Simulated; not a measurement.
# A thicker film of PbTe (001) from two thinner ones

In a field along its normal an insulating film takes a dipole p. Written as a length, p/(ε₀AE), it should grow by 1 − 1/ε for each ångström added.

Set-up. Plane waves with PAW datasets (the program's set soft_2), PBEsol; rocksalt films relaxed at a bulk in-plane lattice constant near the measured one, then held in weak fields of both signs with a dipole correction (A is the cell's area, E the outer field).

| run | distance between the outer atoms (Å) | p/(ε₀AE) (Å) |
| --- | --- | --- |
| 3 units | 6.368 | 9.185 |
| 5 units | 12.863 | 15.346 |
| 8 units | 22.585 | ? |

**Question.** What value belongs in the row marked “?”, and how far can the other rows tell?

Two rows fix a line: slope = (15.346 − 9.185) / (12.863 − 6.368) = 0.9486, intercept 3.1442. That slope means ε = 1/(1 − 0.9486) = 19.46. At 22.585 it gives 0.9486 × 22.585 + 3.1442 = 24.568 Å, beyond the rows fitted. Rounding of the rows alone allows about ±0.004 Å there; two rows can't show whether the line holds.

The run itself gives 24.658 Å: a miss of +0.090 Å, or 0.4 % of the value. The length is met to within 1 %, though ε is more sensitive than the length: the two thickest films give ε = 23.71.

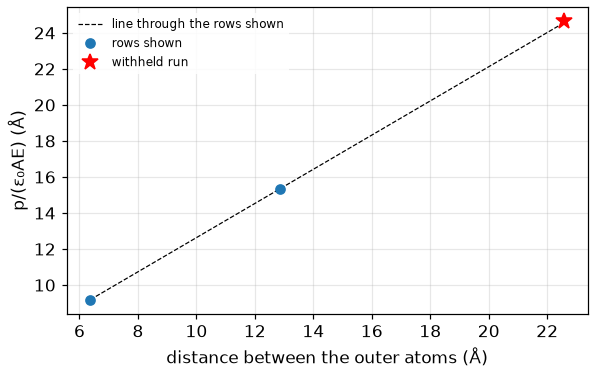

The fit and the withheld run.

Caveats: This is the electronic response alone. A unit is one step of the cut along the normal (a plane, a pair of planes or a cell), and the layers relax along it, away from their bulk spacing where the functional's lattice constant differs from the one held.

Wall times in the study that this comes from, which may hold more runs than are used here (PBEsol, TePb, k-mesh 8×8×1, cutoff 420 eV), all on 4 threads of Arm Neoverse V1, shared host:

| run | atoms | runs | wall time |
| --- | --- | --- | --- |
| relaxation of atoms | 6 | 3 | 31 to 35 s each |
| SCF | 6 | 3 | 13 to 17 s each |
| relaxation of atoms | 10 | 3 | 82 to 97 s each |
| SCF | 10 | 3 | 36 to 45 s each |
| relaxation of atoms | 16 | 3 | 3.5 to 6.8 min each |
| SCF and DOS | 16 | 1 | 1.7 min |
| SCF | 16 | 2 | 1.9 min each |
